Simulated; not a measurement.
## Electronic structure of C3H5NS (SMILES CC(N)=C=S) in real space

The calculation's input:

```
crystal:
  periodic: [false, false, false]
  atoms:
    - { symbol: C, position_ang: [-1.01, -0.5797, 0.4758] }
    - { symbol: C, position_ang: [0.141, 0.0708, -0.195] }
    - { symbol: "N", position_ang: [1.359, -0.2473, 0.291] }
    - { symbol: C, position_ang: [0.14, 0.8701, -1.2367] }
    - { symbol: S, position_ang: [-0.0277, 1.9518, -2.6713] }
    - { symbol: H, position_ang: [-1.1498, -0.1603, 1.4932] }
    - { symbol: H, position_ang: [-0.9459, -1.624, 0.4878] }
    - { symbol: H, position_ang: [-1.944, -0.2624, -0.0722] }
    - { symbol: H, position_ang: [2.16174, -0.17812, -0.37504] }
    - { symbol: H, position_ang: [1.43236, -1.17917, 0.77852] }
basis:
  gaussian: { orbitals: def2-SVP }
hamiltonian:
  xc: hf
relax:
  f_tol: 0.015
  max_steps: 40
output:
  orbitals: {}
```

Launched as:

```sh
dft run input.yaml --threads 1 --pin off --max-ram 2048MiB --backend cpu --events-out ev --progress --plain --runs-dir out
```

The fields are those of the relaxed geometry.

All numbers below come from RHF/def2-SVP.

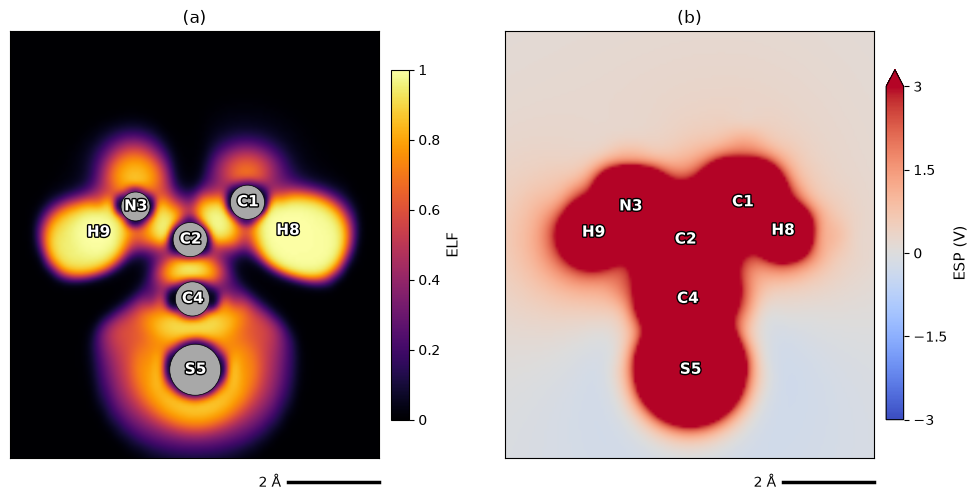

Figure 1. (a) electron localisation function; (b) electrostatic potential on the plane of atoms C2, C1 and H8. Grey discs cover the atomic cores in the ELF map.

Describe what can be read from this map.

Answer. The section cuts through C, N, S and H sites. C–C (1.31 Å): the ELF peaks at about 0.95 between the atoms (a short, multiple covalent bond). C–N (1.41 Å): the ELF peaks at about 0.95 between the atoms; a covalent bond. C–S (1.56 Å): the ELF peaks at about 0.90 between the atoms (a covalent bond). N–H (1.00 Å): the ELF climbs to about 1 towards the hydrogen, as it does in any bond to H; an ordinary covalent bond to hydrogen. C–C (1.51 Å): the ELF peaks at about 1 between the atoms; a covalent bond. The ELF also peaks beside S5, away from the bonds: lone-pair regions. The potential has no marked negative region in this plane.

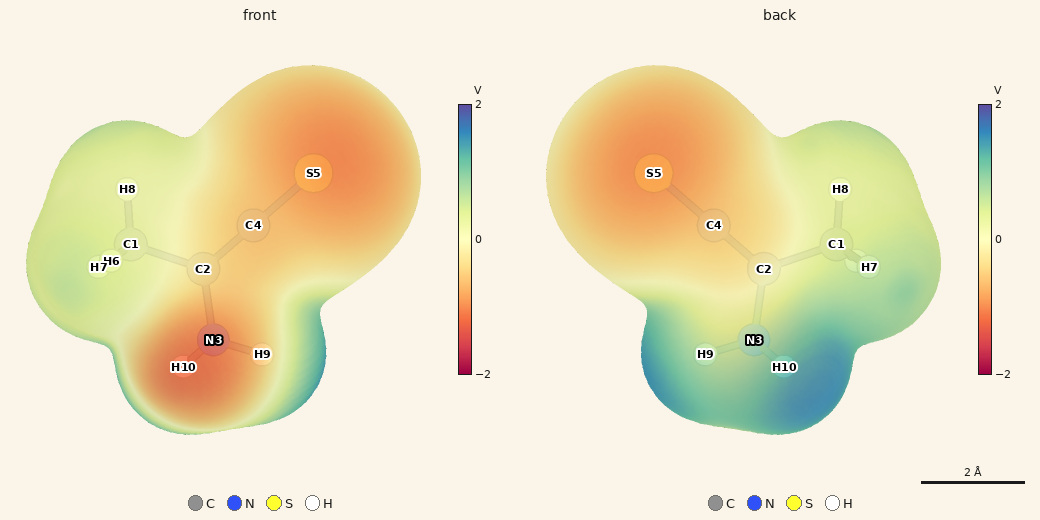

Figure 2. The molecular electrostatic potential painted on the density surface at 0.001 e/bohr³, seen from the front and from behind; the colour scale runs from red (negative) to blue (positive).

Which sites attract a positive test charge, and which a negative one?

Answer. A positive charge is drawn to the negative regions and a negative charge to the positive ones. The most negative region (about −1.2 V, or −28 kcal/mol for a unit charge) lies over N3, the most positive (about +1.5 V, or +35 kcal/mol for a unit charge) over H10. N3 is a likely acceptor of a hydrogen bond.

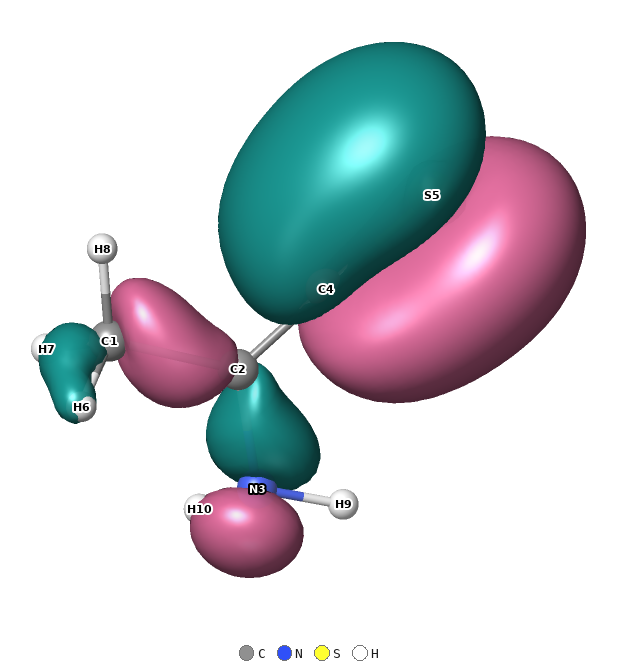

Figure 3. The HOMO−1 at ±0.08 Å⁻³ᐟ² (teal and pink are the two phases), seen at a tilt.

Describe this orbital and give its energy.

Answer. Its weight (Hirshfeld) is mainly on S5 (about 60 %) and C4 (about 25 %); π-bonding across S5–C4. Its energy is −11.15 eV.

Time and hardware: the run behind this (10 atoms in its input) took 25 s on one thread of Arm Neoverse V1. The host was shared, so the time is rough. The program was a development build.
